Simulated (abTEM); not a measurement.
# Simulated microscope pictures of Ti along [100]

Ti (space group P6₃/mmc, No. 194); a = 2.937 Å and c = 4.645 Å. Multislice simulation (abTEM) with 200 keV electrons focused to a probe of 25 mrad half-angle, through 24 Å of crystal along [100], averaged over 2 snapshots of vibrating atoms. The potential is that of free atoms plus the change by bonding from a density by PBE in GPAW (a 450 eV cutoff and 9 × 9 × 5 k-points). Columns that are equal by symmetry are averaged.

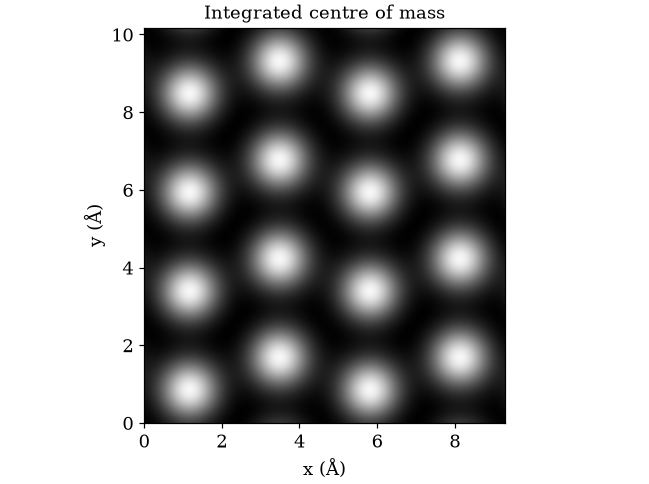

The integrated centre-of-mass signal is built from the deflection of the beam and is bright on the atoms.

Measured cost: 46 s on 1 thread of Arm Neoverse V1, shared host (abTEM, STEM image, Ti).
